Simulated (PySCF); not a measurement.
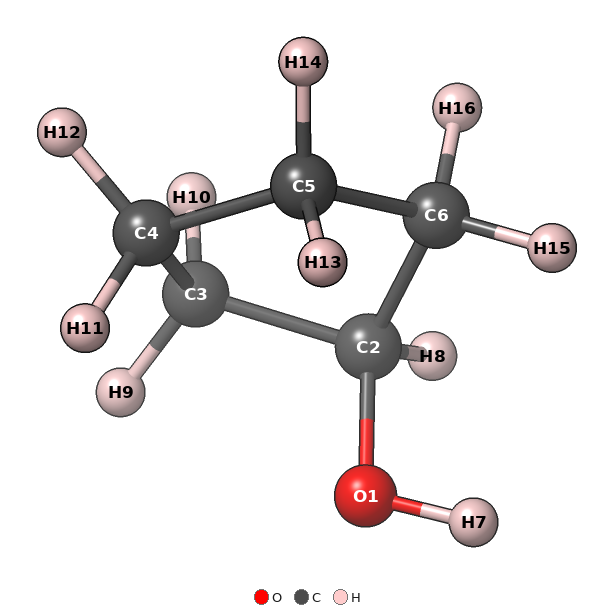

Depth is shown by fading: the farther an atom, the more it takes the colour of the background. The computed structure is the end point of a PBE0-D3(BJ)/def2-SVP optimisation. No frequency run is at hand to confirm it as a minimum.

### How is the 5-membered ring C2–C3–C4–C5–C6 puckered?

It is an envelope, with C2 as the flap. The Cremer–Pople amplitude Q is 0.42 Å.

### Give the torsion angles round the ring, beginning with the bond from its second to its third atom.

24°, 2°, −27°, 42°, −40°.

Run time: the PBE0-D3(BJ)/def2-SVP geometry optimisation behind this (16 atoms in its input) took 28 s on one thread (processor not recorded).
